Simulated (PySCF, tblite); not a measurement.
# C₅H₉BS: geometry, infrared bands and NMR shifts

Aim: predict the infrared bands and NMR shifts of C₅H₉BS (`B[C@H]1CC12CSC2`).

The runs use tblite 0.8.0 and PySCF 2.14.0, with density-fitted response routines of our own; the level of theory stands in each step. All values are computed, except where a source is named. Atoms are numbered from 0 throughout.

## Step 1: The molecule as given

16 atoms, charge 0, multiplicity 1; geometry from: force field or distance geometry start.

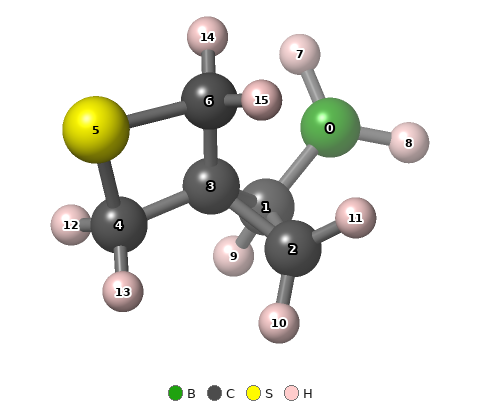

The starting geometry (boron green, carbon dark grey, sulfur yellow, hydrogen pink), atoms numbered.

## Step 2: Optimising the geometry with GFN2-xTB

The job: settings as JSON, then the geometry in Å.

```
{"job": {"kind": "relax", "xc": "GFN2-xTB", "basis": "xTB"}, "charge": 0, "multiplicity": 1}
B     -2.053500    -0.101000     0.874900
C     -0.792000    -0.865200     0.298000
C     -0.437000    -0.547600    -1.152900
C      0.416800    -0.003700    -0.033300
C      1.854900    -0.440500     0.028000
S      2.421000     1.300700     0.157800
C      0.600800     1.481800     0.081100
H     -1.963200     0.562800     1.857700
H     -3.112400    -0.250700     0.368000
H     -0.569500    -1.915700     0.614900
H     -0.035500    -1.414200    -1.713500
H     -1.113100     0.198600    -1.645600
H      2.084600    -1.018400     0.947300
H      2.218900    -0.911100    -0.921800
H      0.192800     1.894900     1.036800
H      0.278900     2.038300    -0.808800
```

Launch:

```
OMP_NUM_THREADS=1 python probes_run.py task.json out
```

One launch serves the whole session: the jobs run in the order shown.

Output:

```text
step      E/eV     max force
  0    -536.27033    1.576
  1    -536.39791    0.844
  2    -536.48283    0.655
  3    -536.50816    0.421
  4    -536.52470    0.324
  5    -536.53566    0.310
  6    -536.54730    0.238
  7    -536.55461    0.265
  8    -536.56037    0.217
  9    -536.56446    0.163
 10    -536.56814    0.140
 11    -536.57223    0.175
 12    -536.57686    0.170
 13    -536.58066    0.169
 14    -536.58286    0.162
 15    -536.58425    0.126
 16    -536.58560    0.085
 17    -536.58669    0.072
 18    -536.58730    0.056
 19    -536.58764    0.051
 20    -536.58803    0.055
 21    -536.58867    0.079
 22    -536.58945    0.089
 23    -536.59009    0.058
 24    -536.59051    0.051
 25    -536.59089    0.048
 26    -536.59139    0.072
 27    -536.59193    0.076
 28    -536.59235    0.047
 29    -536.59264    0.038
 30    -536.59291    0.047
 31    -536.59324    0.056
 32    -536.59359    0.052
 33    -536.59386    0.053
 34    -536.59405    0.037
 35    -536.59421    0.033
 36    -536.59435    0.030
 37    -536.59449    0.044
 38    -536.59463    0.052
 39    -536.59479    0.040
 40    -536.59496    0.037
 41    -536.59511    0.036
 42    -536.59527    0.036
 43    -536.59543    0.034
 44    -536.59557    0.030
 45    -536.59565    0.020
 46    -536.59569    0.015
 47    -536.59572    0.012
 48    -536.59576    0.013
 49    -536.59579    0.015
 50    -536.59582    0.018
 51    -536.59586    0.017
 52    -536.59593    0.021
 53    -536.59601    0.023
 54    -536.59612    0.033
 55    -536.59631    0.044
 56    -536.59666    0.057
 57    -536.59739    0.116
 58    -536.59853    0.175
 59    -536.60079    0.182
 60    -536.60538    0.183
 61    -536.60929    0.153
 62    -536.58756    0.801
 63    -536.61420    0.162
 64    -536.61751    0.176
 65    -536.62350    0.708
 66    -536.63284    0.219
 67    -536.64149    0.186
 68    -536.65318    0.533
 69    -536.66745    0.185
 70    -536.68056    0.209
 71    -536.68931    0.487
 72    -536.70130    0.248
 73    -536.71075    0.225
 74    -536.71731    0.448
 75    -536.72865    0.227
 76    -536.73377    0.170
 77    -536.73979    0.512
 78    -536.74907    0.232
 79    -536.75335    0.190
 80    -536.76044    0.115
 81    -536.76166    0.100
 82    -536.76352    0.066
 83    -536.76413    0.114
 84    -536.76480    0.061
 85    -536.76579    0.065
 86    -536.76741    0.088
 87    -536.76874    0.096
 88    -536.77003    0.097
 89    -536.77109    0.090
 90    -536.77231    0.090
 91    -536.77385    0.113
 92    -536.77538    0.091
 93    -536.77641    0.122
 94    -536.77715    0.062
 95    -536.77797    0.071
 96    -536.77939    0.094
 97    -536.78126    0.101
 98    -536.78324    0.111
 99    -536.78484    0.103
100    -536.78631    0.083
101    -536.78752    0.105
102    -536.78803    0.116
103    -536.78931    0.132
104    -536.79008    0.124
105    -536.79147    0.116
106    -536.79255    0.090
107    -536.79391    0.083
108    -536.79568    0.076
109    -536.79643    0.043
110    -536.79687    0.043
111    -536.79706    0.036
112    -536.79721    0.030
113    -536.79732    0.026
114    -536.79740    0.016
115    -536.79745    0.013
116    -536.79746    0.009
```

Relaxation path: (not every step is listed)

| step | energy from step 0 (eV) | largest force (eV/Å) |
| --- | --- | --- |
| 0 | 0.0000 | 1.5755 |
| 1 | -0.1276 | 0.8442 |
| 2 | -0.2125 | 0.6554 |
| 3 | -0.2378 | 0.4208 |
| 4 | -0.2544 | 0.3242 |
| 5 | -0.2653 | 0.3103 |
| 6 | -0.2770 | 0.2377 |
| 7 | -0.2843 | 0.2646 |
| 8 | -0.2900 | 0.2167 |
| 18 | -0.3170 | 0.0560 |
| 28 | -0.3220 | 0.0469 |
| 38 | -0.3243 | 0.0515 |
| 48 | -0.3254 | 0.0135 |
| 58 | -0.3282 | 0.1754 |
| 68 | -0.3829 | 0.5331 |
| 78 | -0.4787 | 0.2317 |
| 88 | -0.4997 | 0.0965 |
| 98 | -0.5129 | 0.1111 |
| 108 | -0.5254 | 0.0763 |
| 111 | -0.5267 | 0.0363 |
| 112 | -0.5269 | 0.0300 |
| 113 | -0.5270 | 0.0256 |
| 114 | -0.5271 | 0.0158 |
| 115 | -0.5271 | 0.0132 |
| 116 | -0.5271 | 0.0088 |

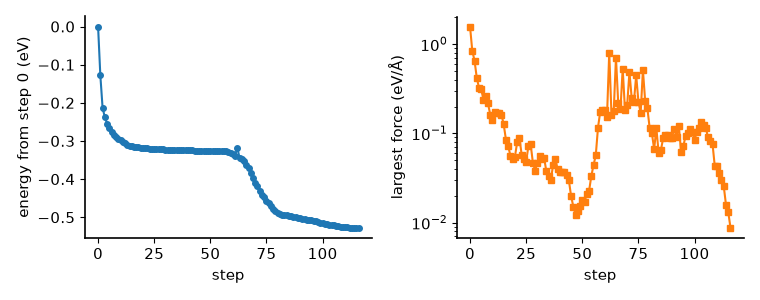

Energy and force, step by step.

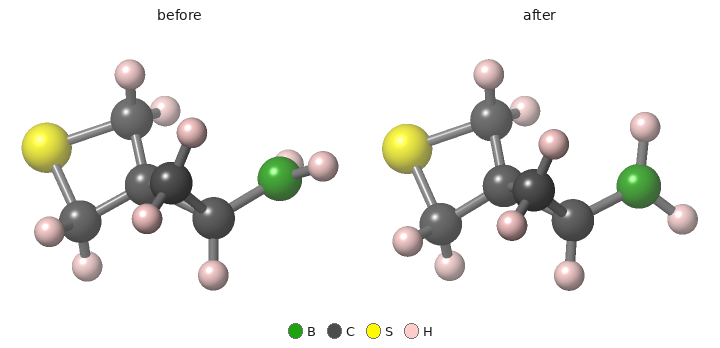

The geometry before (left) and after (right).

Close pairs (by a distance rule), those that changed most:

| bond | before (Å) | after (Å) | change (Å) |
| --- | --- | --- | --- |
| B0–C1 | 1.584 | 1.537 | -0.047 |
| C2–H11 | 1.121 | 1.080 | -0.041 |
| C2–C3 | 1.509 | 1.476 | -0.033 |
| C1–H9 | 1.120 | 1.086 | -0.033 |
| C4–H13 | 1.121 | 1.089 | -0.031 |
| C6–H14 | 1.118 | 1.089 | -0.030 |
| C2–H10 | 1.107 | 1.080 | -0.027 |
| B0–H7 | 1.189 | 1.169 | -0.020 |

The final coordinates are the input of the step that follows.

## Step 3: Infrared spectrum with GFN2-xTB

The job: settings as JSON, then the geometry in Å.

```
{"job": {"kind": "ir", "xc": "GFN2-xTB", "basis": "xTB"}, "charge": 0, "multiplicity": 1}
B     -2.001680    -0.133362     0.959775
C     -0.777092    -0.809406     0.323219
C     -0.488489    -0.629349    -1.167795
C      0.404958     0.008539    -0.181155
C      1.843772    -0.405727     0.047585
S      2.389664     1.342363     0.116548
C      0.569086     1.505706    -0.017045
H     -2.556168    -0.645082     1.852658
H     -2.376007     0.897726     0.552268
H     -0.471470    -1.780676     0.701514
H     -0.133149    -1.493011    -1.710995
H     -1.162741    -0.000426    -1.729522
H      2.030639    -0.914492     0.992927
H      2.309450    -0.956262    -0.768944
H      0.141392     1.919412     0.894452
H      0.270237     2.102990    -0.876901
```

Output:

```text
mode    cm-1     km/mol
  1      60.0      5.75
  2     159.4      1.11
  3     179.9      1.03
  4     246.8      0.89
  5     348.4      0.60
  6     380.8      0.13
  7     395.2      0.46
  8     448.4      0.17
  9     722.5      9.39
 10     739.6      2.95
 11     784.2      1.83
 12     817.4     40.97
 13     830.5     53.22
 14     833.6     10.28
 15     866.9     47.14
 16     890.7     12.05
 17     933.1      0.30
 18     956.8     18.95
 19    1001.5     14.21
 20    1036.4      1.22
 21    1059.2      8.43
 22    1072.6      5.11
 23    1105.2     12.66
 24    1117.4     23.89
 25    1167.9      5.61
 26    1176.3      7.82
 27    1204.4     63.96
 28    1230.5     25.29
 29    1305.5     29.39
 30    1406.0     14.98
 31    1441.2      0.06
 32    1446.4      0.62
 33    1478.0     26.32
 34    2637.3    108.04
 35    2672.8    143.46
 36    2975.4     13.91
 37    2987.4     11.68
 38    2989.9     14.99
 39    2998.6     16.33
 40    3022.0     43.76
 41    3079.1     20.12
 42    3095.4     23.63
```

The strongest bands and the atoms that carry them (share of the mass-weighted mode):

| cm⁻¹ | km/mol | atoms |
| --- | --- | --- |
| 817 | 41.0 | C6 19 %, C4 18 %, H8 15 %, H7 12 % |
| 830 | 53.2 | C6 20 %, C4 17 %, H8 12 %, H7 11 % |
| 867 | 47.1 | H10 19 %, H8 14 %, H11 12 %, B0 12 % |
| 1204 | 64.0 | H7 31 %, H9 21 %, H8 21 %, B0 19 % |
| 1306 | 29.4 | H9 44 %, C3 19 %, C1 18 % |
| 2637 | 108.0 | H8 65 %, H7 31 % |
| 2673 | 143.5 | H7 62 %, H8 27 %, B0 11 % |
| 3022 | 43.8 | H9 92 % |

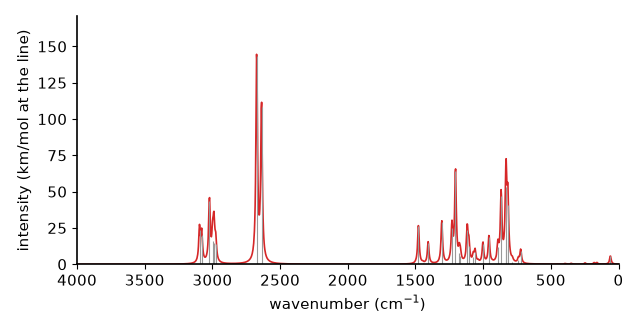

The infrared spectrum from these modes, unscaled. Lines are broadened to a width of 14 cm⁻¹ (Lorentzian).

## Step 4: Shielding tensors: PBE0/pcSseg-1

Same as in step 3 but for these lines:

```diff
@@ -1,2 +1,2 @@
-{"job": {"kind": "ir", "xc": "GFN2-xTB", "basis": "xTB"}, "charge": 0, "multiplicity": 1}
+{"job": {"kind": "nmr", "xc": "PBE0", "basis": "pcSseg-1"}, "charge": 0, "multiplicity": 1}
 B     -2.001680    -0.133362     0.959775
```

Method: GIAO PBE0/pcSseg-1 NMR shielding, non-relativistic, gas phase.

Output:

```text
coarse grid: 13720 points
cycle   1  E = -618.3856253750  dE =  9.418e-01  |g| = 2.885e-01  |ddm| = 3.638e+00
cycle   2  E = -618.3925815996  dE = -6.956e-03  |g| = 2.698e-01  |ddm| = 6.216e-01
cycle   3  E = -618.4113854783  dE = -1.880e-02  |g| = 4.809e-02  |ddm| = 3.055e-01
cycle   4  E = -618.4118984888  dE = -5.130e-04  |g| = 1.752e-02  |ddm| = 7.215e-02
cycle   5  E = -618.4119740694  dE = -7.558e-05  |g| = 3.535e-03  |ddm| = 2.255e-02
cycle   6  E = -618.4119766178  dE = -2.548e-06  |g| = 1.008e-03  |ddm| = 4.322e-03
final grid: 127344 points
cycle   7  E = -618.4561006741  dE = -4.058e-05  |g| = 9.306e-03  |ddm| = 4.185e-02
cycle   8  E = -618.4560808552  dE =  1.982e-05  |g| = 1.271e-02  |ddm| = 2.188e-02
cycle   9  E = -618.4561228751  dE = -4.202e-05  |g| = 1.168e-03  |ddm| = 1.403e-02
cycle  10  E = -618.4561232220  dE = -3.468e-07  |g| = 2.946e-04  |ddm| = 1.464e-03
cycle  11  E = -618.4561232417  dE = -1.980e-08  |g| = 6.303e-05  |ddm| = 3.422e-04
cycle  12  E = -618.4561232428  dE = -1.005e-09  |g| = 1.740e-05  |ddm| = 8.758e-05
cycle  13  E = -618.4561232428  dE = -7.344e-11  |g| = 4.088e-06  |ddm| = 2.288e-05
converged SCF energy = -618.4561232428

GIAO shielding tensors (ppm)
atom      isotropic    diamagn.    paramagn.     s11        s22        s33       span
  0 B       15.485     193.014    -177.529    -64.682    -18.572    129.709    194.390
  1 C      148.282     252.452    -104.170     85.266    175.698    183.881     98.615
  2 C      151.106     251.332    -100.226    126.503    160.820    165.995     39.493
  3 C      151.479     250.687     -99.208    119.916    144.821    189.700     69.784
  4 C      144.846     246.896    -102.050    123.445    133.660    177.434     53.989
  5 S      553.700    1054.263    -500.563    362.790    404.248    894.061    531.272
  6 C      144.938     246.215    -101.277    124.657    133.854    176.303     51.646
  7 H       23.851      29.673      -5.822     17.001     26.683     27.868     10.867
  8 H       24.702      30.519      -5.817     15.349     28.073     30.685     15.336
  9 H       30.398      32.467      -2.070     25.590     28.215     37.388     11.798
 10 H       30.300      31.498      -1.199     25.776     27.423     37.701     11.925
 11 H       30.159      31.798      -1.639     25.521     27.396     37.561     12.040
 12 H       27.924      29.585      -1.661     24.145     26.601     33.028      8.883
 13 H       28.364      29.460      -1.095     24.870     26.256     33.967      9.097
 14 H       28.028      29.717      -1.689     23.841     27.017     33.225      9.384
 15 H       28.080      29.506      -1.426     24.360     26.333     33.546      9.186
```

It took 55 s on 1 thread of Arm Neoverse N1, shared host; peak memory 0.77 GiB.

The references, computed at this level on geometries of the same kind, shield at (ppm): 1H TMS 31.72, 13C TMS 186.9, 11B BF3·OEt2 100.1, 33S CS2 504. Their shielding less the atom's gives the shift. The references are single molecules in the gas phase. Atoms listed in one row are averaged.

| atoms | environment | σ (ppm) | δ (ppm) | δ scaled to CDCl3 |
| --- | --- | --- | --- | --- |
| C4 | sp3 CH2 bonded to S | 144.8 | 42.1 | 34.7 |
| C6 | sp3 CH2 bonded to S | 144.9 | 42.0 | 34.7 |
| C1 | three-membered-ring carbon | 148.3 | 38.6 | 35.8 |
| C2 | three-membered-ring carbon | 151.1 | 35.8 | 33.0 |
| C3 | three-membered-ring carbon | 151.5 | 35.4 | 32.7 |
| H7, H8 | hydrogen on a boron bonded to C | 24.28 | 7.44 | – |
| H12 | hydrogen on an sp3 CH2 bonded to S | 27.92 | 3.79 | 3.68 |
| H14 | hydrogen on an sp3 CH2 bonded to S | 28.03 | 3.69 | 3.58 |
| H15 | hydrogen on an sp3 CH2 bonded to S | 28.08 | 3.64 | 3.53 |
| H13 | hydrogen on an sp3 CH2 bonded to S | 28.36 | 3.35 | 3.27 |
| H11 | hydrogen on a three-membered-ring carbon | 30.16 | 1.56 | 1.57 |
| H10 | hydrogen on a three-membered-ring carbon | 30.30 | 1.42 | 1.44 |
| H9 | hydrogen on a three-membered-ring carbon | 30.40 | 1.32 | 1.35 |
| B0 | boron bonded to C, 2 H | 15.5 | 84.6 | – |
| S5 | sulfide sulfur | 554 | -50 | – |

The scaled column applies a straight-line fit of computed shieldings to shifts measured in CDCl3, with any fitted terms for Cl, Br or S neighbours (root-mean-square error 0.16 ppm for H, 1.9 ppm for C).

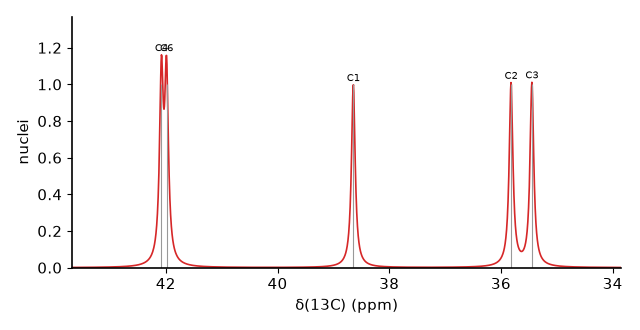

13C lines at the computed shifts, without couplings. Lines are broadened to a width of 0.08 ppm (Lorentzian).

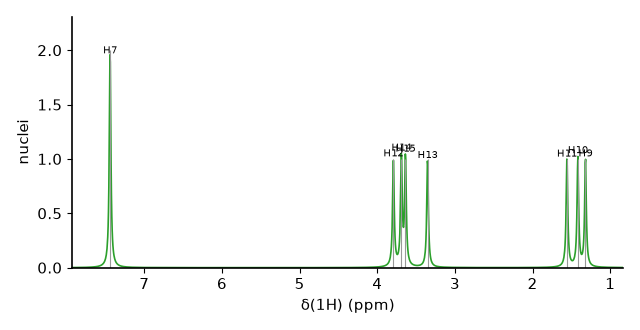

1H lines at the computed shifts, without couplings. Lines are broadened to a width of 0.02 ppm (Lorentzian).

The run also stored atomic charges by several schemes (e):

| atoms | Mulliken | IAO | Hirshfeld | ESP fit |
| --- | --- | --- | --- | --- |
| B0 | 0.22 | 0.03 | 0.14 | 0.34 |
| C1 | -0.36 | -0.28 | -0.12 | -0.13 |
| C2 | -0.07 | -0.26 | -0.07 | -0.39 |
| C3 | -0.41 | 0.04 | 0.02 | -0.16 |
| C4 | -0.15 | -0.33 | -0.07 | 0.15 |
| S5 | -0.06 | 0.05 | -0.03 | -0.29 |
| C6 | -0.15 | -0.33 | -0.07 | 0.08 |

Hirshfeld charges:

B0 0.14; C1 -0.12; C2 -0.07; C3 0.02; C4 -0.07; S5 -0.03; C6 -0.07; H7 -0.06; H8 -0.06; H9 0.04; H10 0.05; H11 0.05; H12 0.04; H13 0.04; H14 0.04; H15 0.04

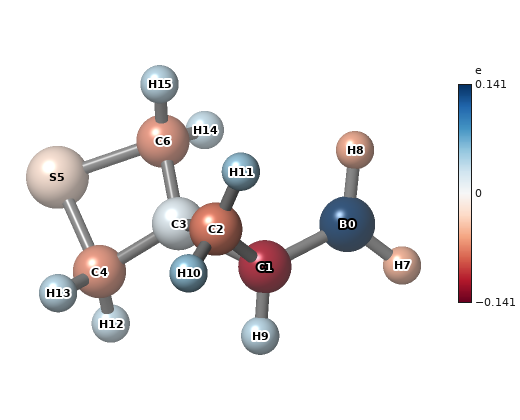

Hirshfeld charges, as colours on the atoms.

Mayer bond orders: B0–C1 1.04, C1–C2 0.91, C2–C3 0.95, C3–C4 0.99, C4–S5 1.00, S5–C6 1.00, C3–C1 0.83, C6–C3 0.99.

Ring of atoms C1, C2, C3: NICS(0) -43.2, NICS(1) -7.7, NICS(1)zz -20.3 ppm (means of both faces).

In rings of three or four atoms NICS is ruled by the nearby σ bonds, so it says little on aromaticity.

Ring of atoms C3, C4, S5, C6: NICS(0) -1.3, NICS(1) 1.4, NICS(1)zz 6.8 ppm (means of both faces).

The fields below are evaluated on a grid from the run's orbitals.

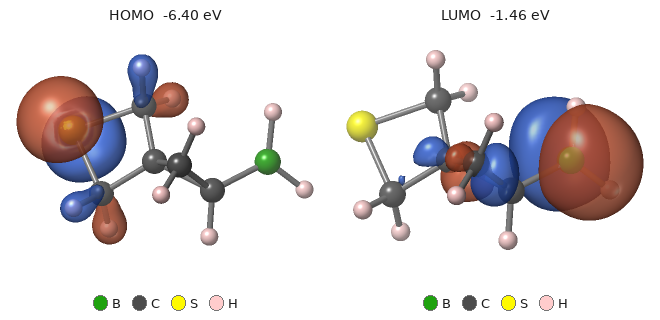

PBE0/pcSseg-1 orbitals near the gap, drawn at the value that encloses 70 % of each; the two colours are the two signs.

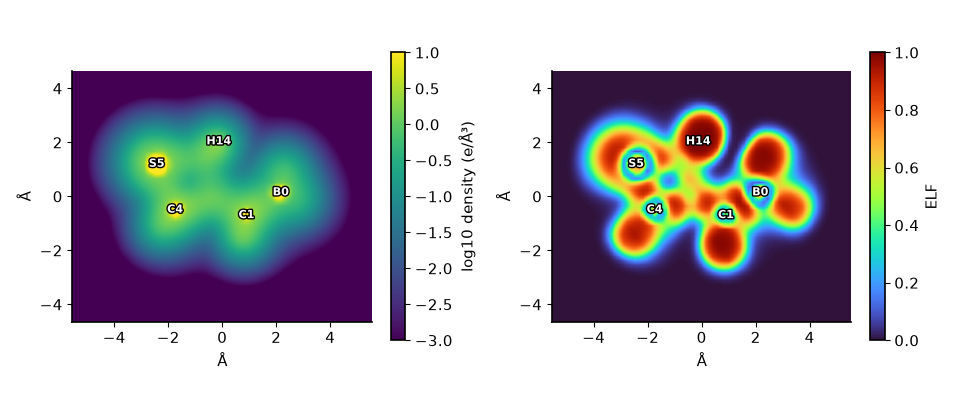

Density (left) and ELF (right) in a plane through or near 5 of the atoms.

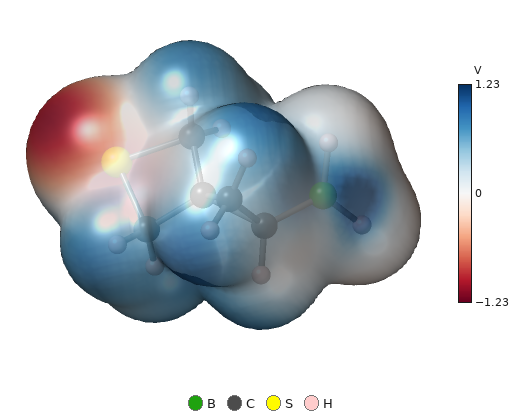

The potential that a unit positive charge feels on the 0.002 e/bohr³ surface, from -1.04 V near S5 to 1.23 V near B0.

## Step 5: Results

| quantity | value |
| --- | --- |
| strongest single infrared mode (GFN2-xTB) | 2673 cm⁻¹, 143 km/mol |
| zero-point energy (GFN2-xTB) | 79.1 kcal/mol |
| 13C shifts against TMS (PBE0/pcSseg-1) | 42.1, 42.0, 38.6, 35.8, 35.4 ppm |
| 1H shifts against TMS (PBE0/pcSseg-1, means over atoms taken as alike) | 7.44, 3.79, 3.69, 3.64, 3.35, 1.56, 1.42, 1.32 ppm |
| 11B shifts against BF3·OEt2 (PBE0/pcSseg-1) | 84.6 ppm |
| 33S shifts against CS2 (PBE0/pcSseg-1) | -50 ppm |
| surface potential, least and greatest | -1.04 V and 1.23 V |

In words: Over 116 steps the energy fell by 0.527 eV; of the close pairs, B0–C1 changed most, 1.584 to 1.537 Å. No mode is imaginary among the 42: a minimum at this level. The strongest single mode, at 2673 cm⁻¹, moves mainly H7. Unscaled tight-binding wavenumbers are off by several per cent, some by more. Its intensities can rank the bands wrongly. At PBE0/pcSseg-1: The largest span, 531 ppm, is at S5, where the paramagnetic term is -501 ppm. At PBE0/pcSseg-1, counted by nearest atom on the grid, the HOMO lies on S5 77 %, the LUMO on B0 47 %; H7, H8 about 13 % each.
